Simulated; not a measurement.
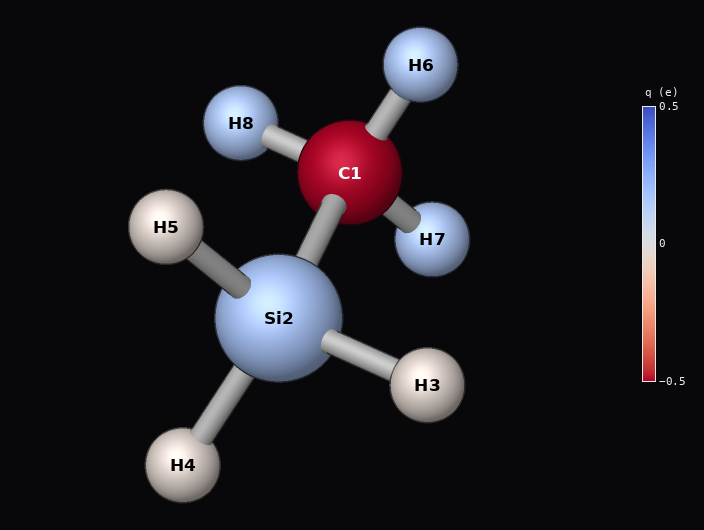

Atoms are coloured by their Mulliken charges. The computed structure is the end point of a PBE0-D4/def2-TZVP optimisation. Level of theory: RKS PBE0-D4/def2-TZVP.

Q: Which atom carries the highest charge (most positive or least negative)?

A: Si2 (0.16 e).

Q: And the lowest?

A: C1 (−0.50 e).

Give the Mulliken charges atom by atom.

| atom | value (e) |
| --- | --- |
| C1 | −0.50 |
| Si2 | 0.16 |
| H3 | −0.03 |
| H4 | −0.03 |
| H5 | −0.03 |
| H6 | 0.14 |
| H7 | 0.14 |
| H8 | 0.14 |

Mulliken values depend strongly on the basis set and can even reverse the polarity of a bond.

A run of the PBE0-D4/def2-TZVP relaxation behind this (8 atoms in its input) took 3.3 s on 4 threads of Arm Neoverse V1. The host was shared with other jobs. The program was a development build.
